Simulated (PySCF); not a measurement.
# C₂H₄F₂ (SMILES FCCF): what the fields show

Input

```
{"job": {"xc": "PBE0", "basis": "pcSseg-1", "kind": "nmr", "pop": true}, "charge": 0, "multiplicity": 1}
F     -1.229920    -0.836236     0.943291
C     -0.750905     0.069676     0.036508
C      0.753137    -0.067527    -0.042886
F      1.232499     0.840525    -0.947333
H     -1.204166    -0.121527    -0.950894
H     -1.024500     1.090101     0.354390
H      1.026988    -1.087111    -0.362904
H      1.205923     0.121511     0.945262
```

Run with:

```sh
OMP_NUM_THREADS=1 python ens_run.py task.json out
```

Geometry: PBE0-D3(BJ)/def2-SVP.

Theory: PBE0/pcSseg-1, SCF density, gas phase, non-relativistic in PySCF.

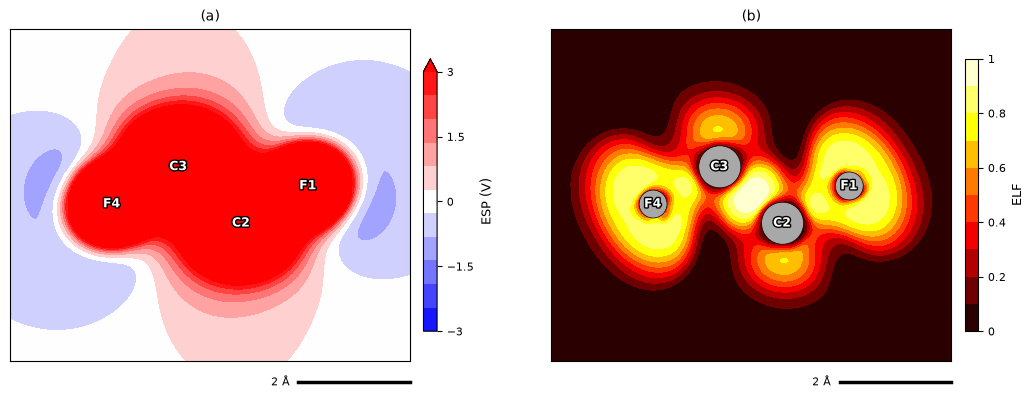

Figure 1. (a) molecular electrostatic potential; (b) electron localisation function on the plane of atoms F1, C2 and C3. Grey discs cover the atomic cores in the ELF map.

Question: Interpret the plot.

Answer:
- The plane passes through F and C nuclei.
- C–F (1.37 Å): the ELF peaks at about 0.85 between the atoms (a polar covalent bond).
- C–C (1.51 Å): the ELF peaks at about 0.95 between the atoms: localised, covalent bonding.
- The ELF also peaks beside F4 and F1, away from the bonds: lone-pair regions.
- In this plane, outside the dense part of the molecule, the potential is most negative (−1.0 V) near F1 and F4.

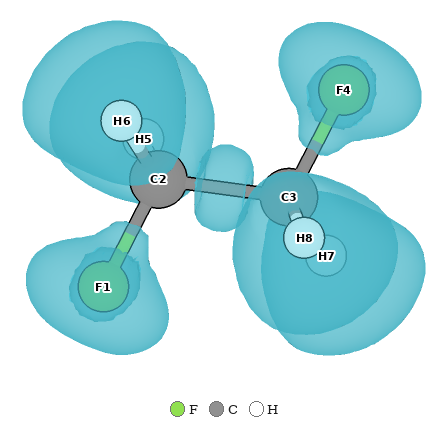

Figure 2. Isosurface of the electron localisation function at 0.75 (cyan), seen across its widest extent. Core shells and regions of very low density are left out.

Question: What do the ELF domains correspond to?

Answer: The surface consists of one region between bonded C–C atoms (shared pairs), four regions around hydrogen nuclei and two regions on F in which the atom's valence shell and bonds are merged.

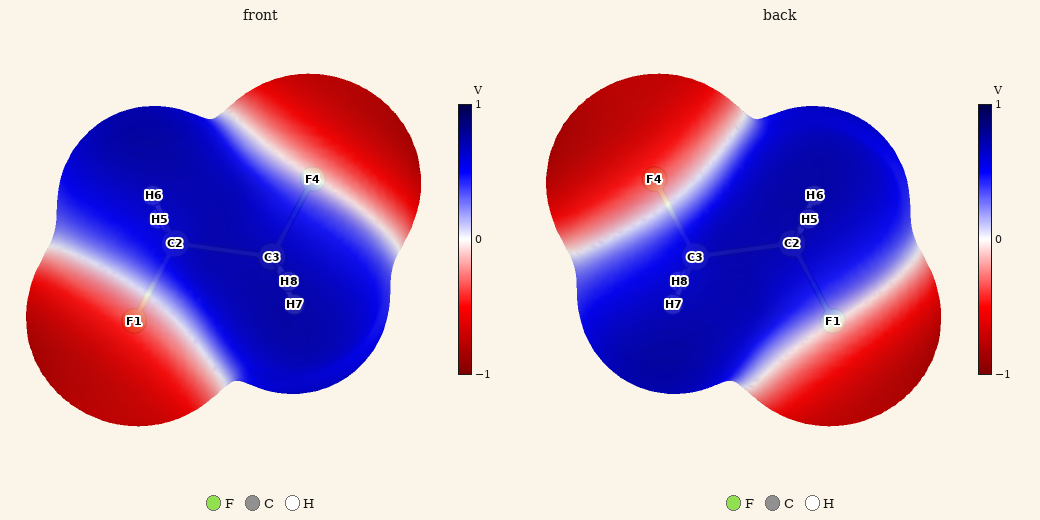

Figure 3. The electrostatic potential painted on the density surface at 0.001 e/bohr³, seen from the front and from behind; the colour scale runs from red (negative) to blue (positive).

Question: Describe the electrostatic potential map.

Answer: The most negative region (about −0.8 V) lies over F1 and F4, the most positive (about +0.7 V) over the C and H atoms.

Question: How polar is the molecule by this calculation?

Answer: Its dipole moment is zero.

The PBE0/pcSseg-1 NMR shielding run behind this (8 atoms in its input) took 5.8 s of wall time on one thread of Arm Neoverse V1, with a peak memory of 0.41 GiB. The host was shared, so the time is rough.
